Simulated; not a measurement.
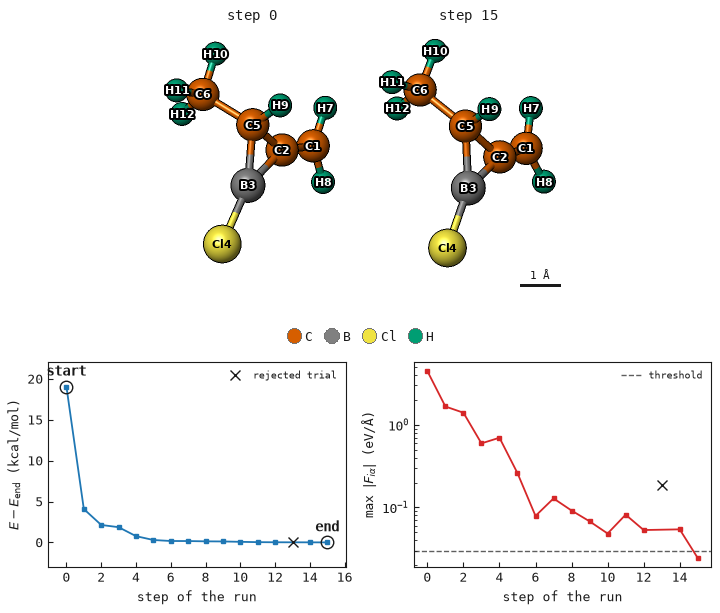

First and last geometry of a relaxation of C₄H₆BCl (coarse preliminary run), with the history of the run. The picture is a ball-and-stick view, seen from a free direction.

The start comes from a force field.

The calculation used RKS PBE-D4/def2-SVP.

Input file:
```yaml
crystal:
  periodic: [false, false, false]
  atoms:
    - {symbol: C, position_ang: [0.031000, -2.086000, 0.598700]}
    - {symbol: C, position_ang: [-0.380000, -0.789000, 0.335800]}
    - {symbol: B, position_ang: [-1.463900, 0.337300, -0.300500]}
    - {symbol: Cl, position_ang: [-2.909400, 0.821800, -1.160500]}
    - {symbol: C, position_ang: [-0.135400, 0.655000, 0.384800]}
    - {symbol: C, position_ang: [0.985800, 1.156400, -0.515800]}
    - {symbol: H, position_ang: [0.941400, -2.243500, 1.105900]}
    - {symbol: H, position_ang: [-0.617700, -2.842900, 0.268700]}
    - {symbol: H, position_ang: [-0.214300, 1.116000, 1.461600]}
    - {symbol: H, position_ang: [1.962300, 0.995700, 0.021000]}
    - {symbol: H, position_ang: [0.846300, 2.224200, -0.699700]}
    - {symbol: H, position_ang: [1.030800, 0.599800, -1.466000]}
basis:
  gaussian: {orbitals: def2-SVP}
hamiltonian: {xc: pbe, dispersion: d4}
relax: {f_tol: 0.03, max_steps: 200}
```

Command:
```bash
dft run in.yaml --threads 4 --pin off --events-out ev --progress --plain --max-ram 10444MiB
```

### Read the history and describe the run.

It converged. The energy falls by 19.0 kcal/mol in 14 accepted moves (15 points after the start). Largest force component: 4.5 eV/Å at the start, 0.024 eV/Å at the end. The line search rejected the trial step at point 13 of the run, counted from 0. H7 moves most after the best rigid fit: 0.26 Å. Largest moves by element: H 0.26 Å, Cl 0.26 Å, C 0.21 Å, B 0.13 Å. Among the contacts that change: C2–B3 1.688 → 1.497 Å, C2–C5 1.465 → 1.531 Å, C5–H9 1.174 → 1.115 Å, C1–H8 1.050 → 1.104 Å. Bond angles that change, for instance: B3–C5–C6 116.3° → 129.2°, C1–C2–C5 150.0° → 139.2°, C2–C5–B3 68.6° → 58.1°.

```tsv
step	E − E(0), kcal/mol	largest force component, eV/Å	note
0	0.00	4.4728	
1	-14.96	1.6675	
2	-16.91	1.4018	
3	-17.19	0.5965	
4	-18.28	0.6982	
5	-18.75	0.2600	
6	-18.88	0.0790	
7	-18.88	0.1286	
8	-18.92	0.0917	
9	-18.93	0.0679	
10	-18.98	0.0484	
11	-19.02	0.0817	
12	-19.03	0.0533	
13	-18.98	0.1890	rejected
14	-19.04	0.0543	
15	-19.05	0.0245
```

Run time: a run of the calculation behind this (12 atoms in its input) took 22 s of wall time on 4 threads of Arm Neoverse V1. The host was shared with other jobs. The program was a development build.
